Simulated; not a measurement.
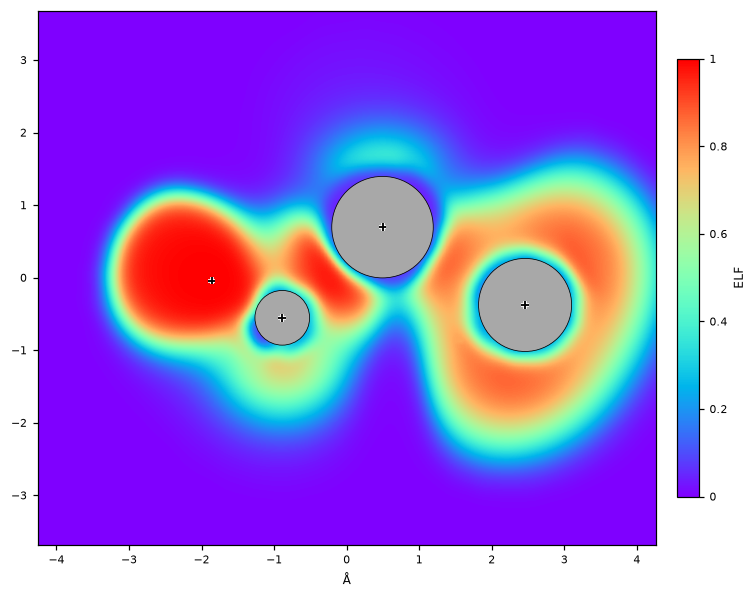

The ELF on a plane through atoms (crosses mark nuclei in the plane; grey discs cover the cores).

Method: isolated molecule in a Gaussian basis; Kohn-Sham density functional theory, functional PBE0.

Candidates:
A. CH₄BrClSi
B. CH₈B₂Sn
C. CH₅NSi (charge −1, doublet)

**Which system is this?**

Candidate A: CH₄BrClSi on the plane of atoms C1, Si4 and Br2, which holds C, Br, Si and H. C–Si (1.86 Å): the ELF peaks at about 0.95 between the atoms: localised, covalent bonding. Si–Br (2.24 Å): the ELF peaks at about 0.85 between the atoms, as expected for a shared but strongly polarised pair.

Time and hardware: 3 timed runs behind this (inputs of 8 to 12 atoms) needed 5.1 to 12 s of wall time each, on 2 threads of Arm Neoverse V1. The hosts were shared with other jobs. The program was a development build.
